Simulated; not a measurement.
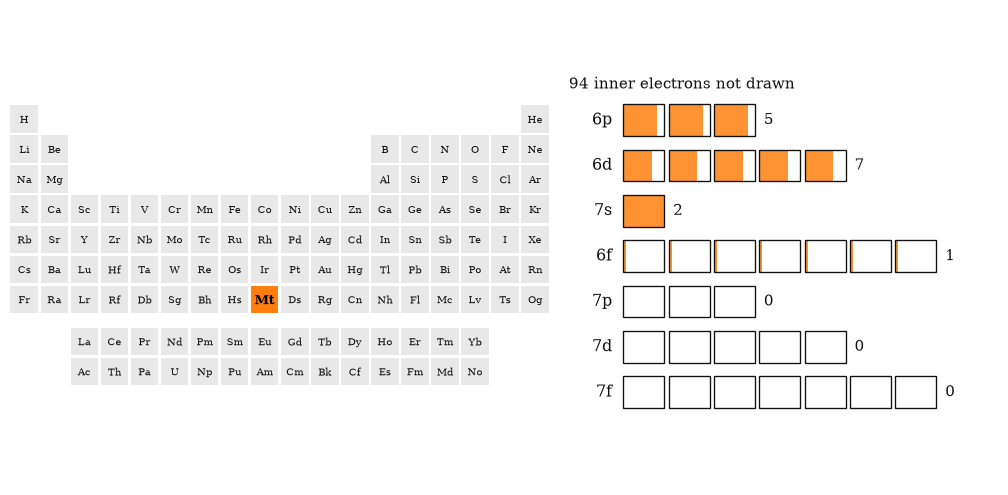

*Left, the place of meitnerium in the periodic table; right, the outer shells as the input fills them: a box for each of the 2l + 1 orbitals, shaded by the share of the shell that is filled, with the electron count at the right.*

**Run report: Mt, atomic calculation**

System: Mt, configuration [Hg] 5f14 6p5 6d7 7s2 6f1 7p0 7d0 7f0.
Method: Dirac Kohn-Sham, BLYP, spin-unpolarised, spherical densities, finite nucleus (a radial solver).

## Input
```
Z 109
configuration [Hg] 5f14 6p5 6d7 7s2 6f1 7p0 7d0 7f0
relativity Dirac
functional b88,lyp
spin unpolarised
j_filling average
nucleus finite rms 6.0196 fm
c 137.035999084
```

Energies in input and log are in hartree, lengths in bohr (the nuclear radius in fm).

Launched within a batch (the task file carries these settings):
```bash
python <driver script> task.json out
```

## The program's output
```
1s1/2   1   2.0000       -6534.27421161
2s1/2   1   2.0000       -1310.16375784
2p1/2   1   2.0000       -1275.17153510
2p3/2   1   4.0000        -933.47524661
3s1/2   1   2.0000        -348.35144708
3p1/2   1   2.0000        -331.29649819
3p3/2   1   4.0000        -249.21853046
3d3/2   1   4.0000        -222.36396617
3d5/2   1   6.0000        -207.85214034
4s1/2   1   2.0000         -97.98815220
4p1/2   1   2.0000         -89.71137244
4p3/2   1   4.0000         -66.59565961
4d3/2   1   4.0000         -53.65071109
4d5/2   1   6.0000         -49.80859982
4f5/2   1   6.0000         -32.78713513
4f7/2   1   8.0000         -31.67021043
5s1/2   1   2.0000         -24.82202506
5p1/2   1   2.0000         -21.18494834
5p3/2   1   4.0000         -14.72182981
5d3/2   1   4.0000          -9.41080840
5d5/2   1   6.0000          -8.48143760
5f5/2   1   6.0000          -2.31832486
5f7/2   1   8.0000          -2.13652441
6s1/2   1   2.0000          -4.47667437
6p1/2   1   1.6667          -3.22484577
6p3/2   1   3.3333          -1.96956049
6d3/2   1   2.8000          -0.58289079
6d5/2   1   4.2000          -0.48848941
7s1/2   1   2.0000          -0.54830261
6f5/2   1   0.4286          -0.01220718
6f7/2   1   0.5714          -0.01220649
7p1/2   1   0.0000          -0.49487361
7p3/2   1   0.0000          -0.31198675
7d3/2   1   0.0000          -0.08867311
7d5/2   1   0.0000          -0.08379330
7f5/2   1   0.0000          -0.02186758
7f7/2   1   0.0000          -0.02185006
Etot -43949.77488613694
Ekin 60894.67339308528
Encl -119964.63526646048
Eh 15786.40127066342
Exc -666.2142834251631
err 0.0004518778036389342
it 170
```

## Outcome

```tsv
quantity	value
outcome	not converged
total energy	−43949.7749 hartree
kinetic energy	60894.6734 hartree
electron–nucleus energy	−119964.6353 hartree
Hartree energy	15786.4013 hartree
exchange–correlation energy	−666.214283 hartree
SCF iterations	170
hardware	1 thread of Arm Neoverse V2, 23 GiB of memory available, shared host
wall time	1.9 s
```

## What went wrong

The run did not meet its convergence test in 170 iterations, so its last values are not results.
